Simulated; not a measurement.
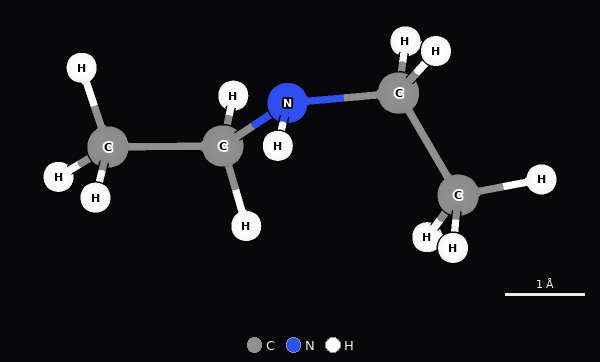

Figure 1. The input geometry (ball-and-stick view, seen at a tilt). Bond lengths as drawn: C–C 1.51 to 1.52 Å, C–H 1.09 to 1.10 Å, C–N 1.45 Å and H–N 1.01 Å.

## Run report: C4H11N, geometry relaxation

The run: geometry relaxation of C4H11N. Method and program: MP2/STO-3G, RHF.

The geometry comes from this level: PBE0-D4/def2-TZVP.

Input
```yaml
basis:
  gaussian:
    orbitals: STO-3G
crystal:
  periodic: [false, false, false]
  atoms:
    - {symbol: C, position_ang: [-1.712740, -0.492820, -1.206840]}
    - {symbol: C, position_ang: [-0.604440, -1.273510, -0.509700]}
    - {symbol: N, position_ang: [0.101250, -0.585120, 0.552340]}
    - {symbol: C, position_ang: [0.853390, 0.582430, 0.142670]}
    - {symbol: C, position_ang: [1.608300, 1.172020, 1.315590]}
    - {symbol: H, position_ang: [-2.204300, -1.110860, -1.962930]}
    - {symbol: H, position_ang: [-1.330400, 0.399090, -1.708010]}
    - {symbol: H, position_ang: [-2.475540, -0.174780, -0.489710]}
    - {symbol: H, position_ang: [0.140650, -1.589020, -1.248970]}
    - {symbol: H, position_ang: [-1.021550, -2.193680, -0.088140]}
    - {symbol: H, position_ang: [-0.543140, -0.336010, 1.294140]}
    - {symbol: H, position_ang: [1.562990, 0.261850, -0.629140]}
    - {symbol: H, position_ang: [0.231330, 1.368130, -0.318190]}
    - {symbol: H, position_ang: [2.272190, 0.426980, 1.758390]}
    - {symbol: H, position_ang: [2.203880, 2.033190, 1.004770]}
    - {symbol: H, position_ang: [0.918100, 1.512110, 2.093740]}
correlation:
  method: mp2
  frozen_orbitals: {C: 1, H: 0, "N": 1}
relax:
  f_tol: 0.002
```

Hardware: 1 thread of Arm Neoverse V2, 24 GiB of memory available, shared host.

Run as:
```bash
dft run in.yaml --threads 1 --pin off --max-ram 3480MiB --events-out events.jsonl --progress --plain --runs-dir runs
```

What the program printed
```
The last accepted step is kept in runs//last_step.txt (removed where the run ends without a failure and the disk answers)
Functional definition: HF
  name "HF"
  exchange = exact_x
  correlation = 0
these checks for a lower state are left out or cut short: cluster_reference
552 factors; integrals over basis functions are off by at most 1.2e-5 eV
mean field evaluation 1: about -5706.7246 eV, gradient 1.8e1 eV
mean field evaluation 2: about -5707.0079 eV, gradient 1.8e1 eV
mean field evaluation 4: about -5708.1579 eV, gradient 1.2e0 eV
mean field evaluation 8: about -5708.1638 eV, gradient 2.1e-6 eV
mean field -5708.16376021 eV, -209.7711490552 hartree, gradient 2.7e-6 eV, S^2 0.000000; 0 other end points of the search recorded, 0 dependent functions left out
5 core orbitals not correlated: weight in the atoms' cores, before any rotation towards them, 1.000 or more for the frozen orbitals, at most 0.000 for the correlated occupied ones
reference -5708.16376021 eV, -209.7711490552 hartree; 16, 16 occupied and 15, 15 virtual orbitals, 552 factors
second order -6.80997303 eV of doubles, -0.00000000 eV of singles
the calculation of the forces begins
relax step   1: F+E_penalty+E_count = -5714.97373323 eV  Δ(F+E_penalty+E_count) = +0.000e0 eV  max|allowed force component| = 1.586e0 eV/Å  Δτ_max = 0.0000 Å  (39 SCF iters, accepted)
these checks for a lower state are left out or cut short: starts, cluster_reference, orbital_swaps, neighbouring_geometries, increment
552 factors; integrals over basis functions are off by at most 1.3e-5 eV
mean field evaluation 16: about -5708.1930 eV, gradient 2.2e-1 eV
mean field -5708.19323204 eV, -209.7722321250 hartree, gradient 1.1e-6 eV, S^2 0.000000; 0 other end points of the search recorded, 0 dependent functions left out
[... from here on the field's lines of each further geometry are left out, up to the last ...]
relax step   2: F+E_penalty+E_count = -5715.24279545 eV  Δ(F+E_penalty+E_count) = -2.691e-1 eV  max|allowed force component| = 7.298e-1 eV/Å  Δτ_max = 0.0629 Å  (32 SCF iters, accepted)
relax step   3: F+E_penalty+E_count = -5715.29284081 eV  Δ(F+E_penalty+E_count) = -5.005e-2 eV  max|allowed force component| = 3.604e-1 eV/Å  Δτ_max = 0.0669 Å  (40 SCF iters, accepted)
relax step   4: F+E_penalty+E_count = -5715.29764204 eV  Δ(F+E_penalty+E_count) = -4.801e-3 eV  max|allowed force component| = 8.415e-2 eV/Å  Δτ_max = 0.0174 Å  (34 SCF iters, accepted)
relax step   5: F+E_penalty+E_count = -5715.29858130 eV  Δ(F+E_penalty+E_count) = -9.393e-4 eV  max|allowed force component| = 6.346e-2 eV/Å  Δτ_max = 0.0111 Å  (34 SCF iters, accepted)
relax step   6: F+E_penalty+E_count = -5715.29875655 eV  Δ(F+E_penalty+E_count) = -1.753e-4 eV  max|allowed force component| = 7.418e-3 eV/Å  Δτ_max = 0.0133 Å  (34 SCF iters, accepted)
relax step   7: F+E_penalty+E_count = -5715.29877168 eV  Δ(F+E_penalty+E_count) = -1.513e-5 eV  max|allowed force component| = 3.750e-3 eV/Å  Δτ_max = 0.0042 Å  (34 SCF iters, accepted)
5 core orbitals not correlated: weight in the atoms' cores, before any rotation towards them, 1.000 or more for the frozen orbitals, at most 0.000 for the correlated occupied ones
reference -5708.12609371 eV, -209.7697648369 hartree; 16, 16 occupied and 15, 15 virtual orbitals, 552 factors
second order -7.17268087 eV of doubles, -0.00000000 eV of singles
the calculation of the forces begins
relax step   8: F+E_penalty+E_count = -5715.29877458 eV  Δ(F+E_penalty+E_count) = -2.903e-6 eV  max|allowed force component| = 1.363e-3 eV/Å  Δτ_max = 0.0018 Å  (35 SCF iters, accepted)
these checks for a lower state are left out or cut short: cluster_reference
552 factors; integrals over basis functions are off by at most 1.5e-5 eV
mean field -5708.12609371 eV, -209.7697648369 hartree, gradient 1.1e-6 eV, S^2 0.000000; 1 other end points of the search recorded, 0 dependent functions left out
5 core orbitals not correlated: weight in the atoms' cores, before any rotation towards them, 1.000 or more for the frozen orbitals, at most 0.000 for the correlated occupied ones
reference -5708.12609371 eV, -209.7697648369 hartree; 16, 16 occupied and 15, 15 virtual orbitals, 552 factors
second order -7.17268087 eV of doubles, -0.00000000 eV of singles
the calculation of the forces begins
mean field evaluation 96: about -5707.8737 eV, gradient 2.2e-1 eV
```

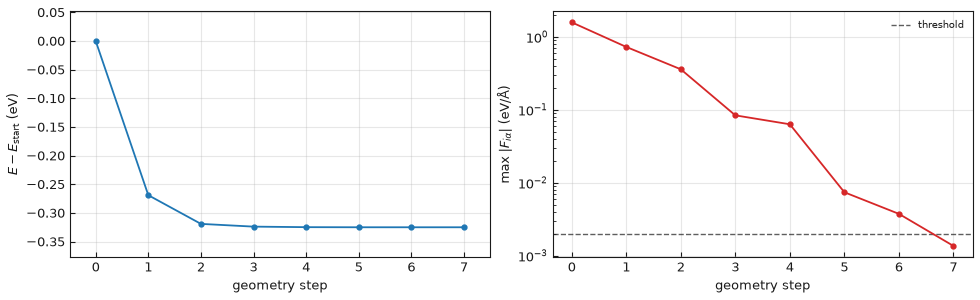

Figure 2. Progress of the relaxation, step by step (the first geometry is step 0 here and step 1 in the log).

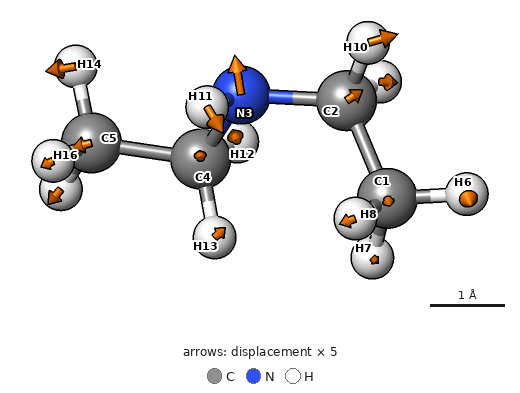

Figure 3. The starting structure with the displacements as orange arrows, magnified 5 times (ball-and-stick view, seen at a tilt). The two geometries are laid on each other by the best rigid fit. N3 moves most after the best rigid fit: 0.11 Å. Largest moves by element: N 0.11 Å, H 0.10 Å, C 0.06 Å. Among the contacts that change: C2–N3 1.449 → 1.518 Å, N3–H11 1.014 → 1.060 Å, C4–C5 1.514 → 1.560 Å, C1–C2 1.524 → 1.567 Å. Among the angles that change: C2–N3–H11 110.1° → 104.7°, C2–N3–C4 115.4° → 110.7°. After 7 geometry steps the energy has fallen by 0.325 eV. The largest force component goes from 1.6 to 0.0014 eV/Å. (Atoms are counted from 1 in the order of the input.)

```
Total energy: -5715.29877458 eV, -210.0333559972 hartree
Atom 0 at    -1.741000    -0.479395    -1.211334 Å, force     0.000166    -0.000040     0.000295 eV/Å
Atom 1 at    -0.603688    -1.322576    -0.538639 Å, force    -0.000257    -0.000746    -0.000234 eV/Å
Atom 2 at     0.141063    -0.672472     0.613949 Å, force     0.001363    -0.000067    -0.000689 eV/Å
Atom 3 at     0.883379     0.565523     0.143382 Å, force     0.000340     0.000179    -0.000125 eV/Å
Atom 4 at     1.634775     1.213916     1.346504 Å, force    -0.000169    -0.000196    -0.000228 eV/Å
Atom 5 at    -2.275182    -1.098693    -1.951714 Å, force    -0.000035     0.000028     0.000102 eV/Å
Atom 6 at    -1.338745     0.405375    -1.731280 Å, force     0.000276    -0.000004     0.000054 eV/Å
Atom 7 at    -2.470462    -0.138460    -0.456177 Å, force    -0.000091    -0.000075     0.000078 eV/Å
Atom 8 at     0.145707    -1.607809    -1.304122 Å, force    -0.000186     0.000283    -0.000013 eV/Å
Atom 9 at    -1.048523    -2.258448    -0.141810 Å, force     0.000022     0.000169    -0.000277 eV/Å
Atom 10 at    -0.621065    -0.301639     1.250985 Å, force    -0.001192     0.000637     0.000994 eV/Å
Atom 11 at     1.614769     0.244735    -0.625707 Å, force    -0.000045     0.000193     0.000194 eV/Å
Atom 12 at     0.220184     1.326228    -0.325952 Å, force     0.000019    -0.000122     0.000030 eV/Å
Atom 13 at     2.326839     0.487144     1.803086 Å, force    -0.000044     0.000118     0.000116 eV/Å
Atom 14 at     2.213030     2.091569     1.010401 Å, force     0.000010    -0.000253     0.000009 eV/Å
Atom 15 at     0.918890     1.545003     2.118438 Å, force    -0.000179    -0.000104    -0.000304 eV/Å
Dipole moment:    -0.174049     0.186951    -0.121304 e Å
Checks for a lower state left out: cluster_reference
```

Trajectory as extended XYZ (Å, eV, eV/Å), 8 frames, from step=1 to step=8
```
16
Properties=species:S:1:pos:R:3:forces:R:3 step=1 energy=-5714.97373
C    -1.7127   -0.4928   -1.2068   -1.0020   0.5318  -0.5857
C    -0.6044   -1.2735   -0.5097    0.0718  -1.0088  -0.6722
N     0.1013   -0.5851    0.5523    1.4702  -1.5865   1.1198
C     0.8534    0.5824    0.1427    0.0396   0.8685  -1.4035
C     1.6083    1.1720    1.3156    0.5378   0.5243   1.0394
H    -2.2043   -1.1109   -1.9629   -0.1697  -0.2614  -0.2729
H    -1.3304    0.3991   -1.7080    0.1833   0.3392  -0.1818
H    -2.4755   -0.1748   -0.4897   -0.2720   0.1259   0.2698
H     0.1406   -1.5890   -1.2490    0.3553  -0.1053  -0.4550
H    -1.0215   -2.1937   -0.0881   -0.3375  -0.4932   0.2593
H    -0.5431   -0.3360    1.2941   -1.3187   0.6039   1.1964
H     1.5630    0.2619   -0.6291    0.3819  -0.1258  -0.4042
H     0.2313    1.3681   -0.3182   -0.2564   0.4470  -0.2099
H     2.2722    0.4270    1.7584    0.3059  -0.2881   0.1802
H     2.2039    2.0332    1.0048    0.2813   0.3292  -0.1615
H     0.9181    1.5121    2.0937   -0.2708   0.0993   0.2818
16
Properties=species:S:1:pos:R:3:forces:R:3 step=2 energy=-5715.24280
C    -1.7478   -0.4997   -1.2279   -0.2270   0.2428  -0.1160
C    -0.6100   -1.3009   -0.5226   -0.2554  -0.3787  -0.4484
N     0.1212   -0.6190    0.5778    0.5475  -0.7285   0.7298
C     0.8732    0.5867    0.1427    0.0836   0.5839  -0.5263
C     1.6388    1.1982    1.3443    0.1554   0.1222   0.3025
H    -2.2471   -1.1259   -1.9848    0.0121  -0.0736  -0.0134
H    -1.3561    0.3957   -1.7354    0.0330   0.0427  -0.0274
H    -2.5088   -0.1741   -0.4993   -0.0172   0.0024   0.0501
H     0.1350   -1.6135   -1.2810    0.0511   0.0354  -0.0322
H    -1.0491   -2.2277   -0.1024   -0.0165  -0.0412   0.0679
H    -0.5740   -0.3262    1.3032   -0.3494   0.2514   0.0407
H     1.5958    0.2709   -0.6357    0.0432  -0.0530  -0.0180
H     0.2399    1.3788   -0.3200   -0.0639   0.0006   0.0295
H     2.3188    0.4551    1.7899    0.0272  -0.0527   0.0014
H     2.2330    2.0692    1.0243    0.0231   0.0422  -0.0498
H     0.9372    1.5323    2.1269   -0.0467   0.0041   0.0098
16
Properties=species:S:1:pos:R:3:forces:R:3 step=3 energy=-5715.29284
C    -1.7389   -0.4774   -1.2178    0.1152  -0.0899   0.0798
C    -0.6038   -1.3228   -0.5268   -0.2034  -0.0734  -0.2697
N     0.1457   -0.6702    0.6132   -0.3069   0.1235   0.3604
C     0.8727    0.5696    0.1400    0.2224   0.2455  -0.0012
C     1.6388    1.2106    1.3454   -0.0337  -0.0086  -0.1176
H    -2.2473   -1.0986   -1.9767    0.0120   0.0534   0.0381
H    -1.3320    0.4182   -1.7194   -0.0329  -0.0789   0.0262
H    -2.4900   -0.1519   -0.4749    0.0472  -0.0171  -0.0412
H     0.1442   -1.6212   -1.2922   -0.0683   0.0090   0.0637
H    -1.0589   -2.2522   -0.1192    0.0470   0.0792  -0.0600
H    -0.6171   -0.3029    1.2632    0.2368  -0.1224  -0.1861
H     1.6009    0.2536   -0.6376   -0.0651   0.0398   0.0563
H     0.2059    1.3387   -0.3214    0.0806  -0.1414   0.0898
H     2.3373    0.4791    1.7893   -0.0585   0.0502  -0.0356
H     2.2139    2.0920    1.0075   -0.0393  -0.0541   0.0406
H     0.9284    1.5353    2.1273    0.0470  -0.0147  -0.0434
16
Properties=species:S:1:pos:R:3:forces:R:3 step=4 energy=-5715.29764
C    -1.7430   -0.4843   -1.2196    0.0406  -0.0036   0.0281
C    -0.6089   -1.3249   -0.5356    0.0045   0.0830   0.0256
N     0.1374   -0.6684    0.6157    0.0413  -0.0237  -0.0391
C     0.8820    0.5720    0.1478   -0.0841  -0.0036  -0.0269
C     1.6442    1.2160    1.3475   -0.0263  -0.0673   0.0038
H    -2.2621   -1.1034   -1.9708   -0.0045   0.0006   0.0055
H    -1.3380    0.4052   -1.7292   -0.0040   0.0042  -0.0012
H    -2.4847   -0.1521   -0.4724    0.0011   0.0040  -0.0068
H     0.1394   -1.6202   -1.2984    0.0145   0.0139   0.0137
H    -1.0603   -2.2555   -0.1339    0.0199  -0.0009   0.0210
H    -0.6226   -0.3016    1.2577   -0.0036   0.0147  -0.0280
H     1.6068    0.2565   -0.6299   -0.0065  -0.0167   0.0095
H     0.2164    1.3375   -0.3109   -0.0007  -0.0108  -0.0106
H     2.3395    0.4854    1.7929    0.0087   0.0132   0.0138
H     2.2194    2.0959    1.0119   -0.0050  -0.0086  -0.0116
H     0.9345    1.5418    2.1273    0.0041   0.0016   0.0032
16
Properties=species:S:1:pos:R:3:forces:R:3 step=5 energy=-5715.29858
C    -1.7383   -0.4806   -1.2151    0.0032  -0.0020   0.0008
C    -0.6048   -1.3224   -0.5346   -0.0087  -0.0050   0.0258
N     0.1380   -0.6693    0.6179    0.0356  -0.0130  -0.0635
C     0.8779    0.5693    0.1441   -0.0045  -0.0238   0.0416
C     1.6384    1.2118    1.3448    0.0018   0.0211  -0.0139
H    -2.2619   -1.0982   -1.9644   -0.0016  -0.0036   0.0009
H    -1.3338    0.4081   -1.7264    0.0008   0.0029  -0.0043
H    -2.4774   -0.1461   -0.4666   -0.0003   0.0024   0.0047
H     0.1463   -1.6132   -1.2963    0.0027   0.0054   0.0002
H    -1.0525   -2.2552   -0.1341   -0.0049  -0.0077  -0.0073
H    -0.6236   -0.3004    1.2554   -0.0273   0.0192   0.0110
H     1.6032    0.2501   -0.6312    0.0022  -0.0032   0.0015
H     0.2118    1.3316   -0.3181    0.0002   0.0068   0.0032
H     2.3341    0.4838    1.7935   -0.0007  -0.0078  -0.0048
H     2.2138    2.0907    1.0074    0.0069   0.0081   0.0046
H     0.9287    1.5399    2.1236   -0.0053   0.0002  -0.0004
16
Properties=species:S:1:pos:R:3:forces:R:3 step=6 energy=-5715.29876
C    -1.7403   -0.4800   -1.2126    0.0027  -0.0011   0.0028
C    -0.6039   -1.3225   -0.5375    0.0005   0.0024  -0.0074
N     0.1388   -0.6714    0.6157    0.0001   0.0000   0.0056
C     0.8814    0.5663    0.1446   -0.0027   0.0008  -0.0060
C     1.6365    1.2136    1.3460   -0.0004  -0.0021  -0.0006
H    -2.2715   -1.0992   -1.9552   -0.0010   0.0010  -0.0003
H    -1.3376    0.4060   -1.7301   -0.0014  -0.0011  -0.0005
H    -2.4722   -0.1412   -0.4589   -0.0021   0.0015  -0.0010
H     0.1470   -1.6075   -1.3017   -0.0024  -0.0009   0.0018
H    -1.0492   -2.2584   -0.1414    0.0013  -0.0015   0.0025
H    -0.6242   -0.3005    1.2517    0.0023   0.0007  -0.0023
H     1.6103    0.2448   -0.6266    0.0038   0.0027   0.0028
H     0.2182    1.3280   -0.3230   -0.0009  -0.0014   0.0017
H     2.3298    0.4863    1.7999    0.0001   0.0005   0.0013
H     2.2138    2.0914    1.0088    0.0012  -0.0002  -0.0003
H     0.9231    1.5443    2.1204   -0.0010  -0.0012  -0.0001
16
Properties=species:S:1:pos:R:3:forces:R:3 step=7 energy=-5715.29877
C    -1.7405   -0.4795   -1.2117    0.0006   0.0003   0.0006
C    -0.6037   -1.3228   -0.5384   -0.0025  -0.0001   0.0016
N     0.1410   -0.6724    0.6140   -0.0008  -0.0007   0.0009
C     0.8827    0.5659    0.1435   -0.0006   0.0037   0.0000
C     1.6349    1.2138    1.3463    0.0007   0.0013   0.0009
H    -2.2745   -1.0986   -1.9523   -0.0001  -0.0002  -0.0001
H    -1.3377    0.4053   -1.7313   -0.0004  -0.0001  -0.0005
H    -2.4702   -0.1384   -0.4568   -0.0004   0.0002  -0.0002
H     0.1456   -1.6089   -1.3036    0.0021   0.0010  -0.0008
H    -1.0489   -2.2581   -0.1410   -0.0011  -0.0021  -0.0006
H    -0.6213   -0.3019    1.2511    0.0024  -0.0004  -0.0011
H     1.6136    0.2460   -0.6264    0.0002  -0.0024  -0.0004
H     0.2190    1.3267   -0.3248    0.0001   0.0003  -0.0001
H     2.3270    0.4866    1.8023    0.0006   0.0002   0.0002
H     2.2132    2.0914    1.0102   -0.0003  -0.0009   0.0003
H     0.9196    1.5448    2.1189   -0.0004  -0.0003  -0.0007
16
Properties=species:S:1:pos:R:3:forces:R:3 step=8 energy=-5715.29878
C    -1.7410   -0.4794   -1.2113    0.0002   0.0000   0.0003
C    -0.6037   -1.3226   -0.5386   -0.0003  -0.0007  -0.0002
N     0.1411   -0.6725    0.6139    0.0014  -0.0001  -0.0007
C     0.8834    0.5655    0.1434    0.0003   0.0002  -0.0001
C     1.6348    1.2139    1.3465   -0.0002  -0.0002  -0.0002
H    -2.2752   -1.0987   -1.9517    0.0000   0.0000   0.0001
H    -1.3387    0.4054   -1.7313    0.0003   0.0000   0.0001
H    -2.4705   -0.1385   -0.4562   -0.0001  -0.0001   0.0001
H     0.1457   -1.6078   -1.3041   -0.0002   0.0003   0.0000
H    -1.0485   -2.2584   -0.1418    0.0000   0.0002  -0.0003
H    -0.6211   -0.3016    1.2510   -0.0012   0.0006   0.0010
H     1.6148    0.2447   -0.6257    0.0000   0.0002   0.0002
H     0.2202    1.3262   -0.3260    0.0000  -0.0001   0.0000
H     2.3268    0.4871    1.8031    0.0000   0.0001   0.0001
H     2.2130    2.0916    1.0104    0.0000  -0.0003   0.0000
H     0.9189    1.5450    2.1184   -0.0002  -0.0001  -0.0003
```

Summary

| quantity | value |
| --- | --- |
| outcome | converged |
| total energy | −210.033356 hartree |
| SCF energy | −209.769765 hartree |
| MP2 energy | −210.033356 hartree |
| correlation energy | −0.263591 hartree |
| basis functions | 36 |
| largest force | 0.002 eV/Å |
| SCF solution under orbital rotations | stable |
| wall time | 8.7 s |
| peak memory | 0.096 GiB |
